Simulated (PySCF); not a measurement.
```xyz
10
charge 0, multiplicity 1
B    -0.1298   -1.1887   -0.0064
H     0.9380   -1.5693   -0.7657
H    -1.0104   -1.0011   -0.7670
H    -0.2939   -2.0054    0.8249
H     1.1230   -0.7121   -0.1996
O     0.3709    0.1440    0.6722
C    -0.1479    1.3360    0.1571
H     0.3068    2.1602    0.7118
H     0.0782    1.4602   -0.9100
H    -1.2351    1.3764    0.2825
```

Geometry: start.

Work out the structure from the coordinates.

It has 10 atoms: 1 carbon, 7 hydrogen, 1 boron and 1 oxygen (CH₇BO). Coordination, clear cases only: 1 O bent; 1 C tetrahedral.

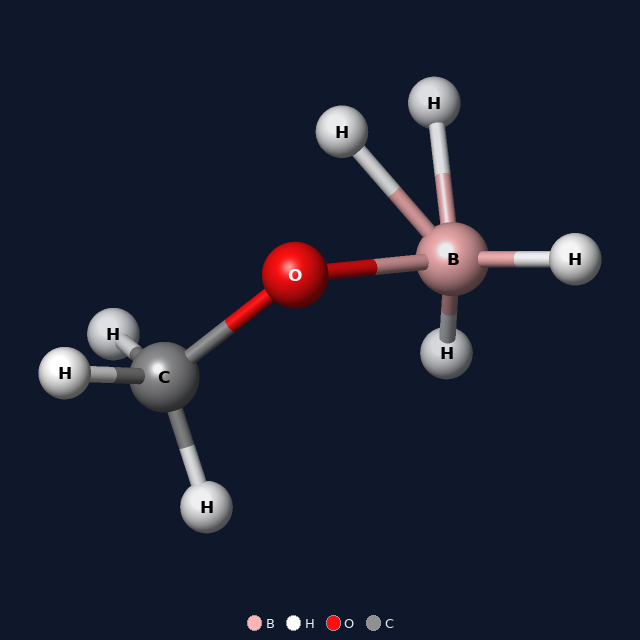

Source: calculation with PySCF.

Time and hardware: the PBE0-D4/def2-SVP run behind this (10 atoms in its input) took 1.9 min on 4 threads of Intel Xeon at 2.5 GHz. The host was shared with other jobs, which can slow a run.
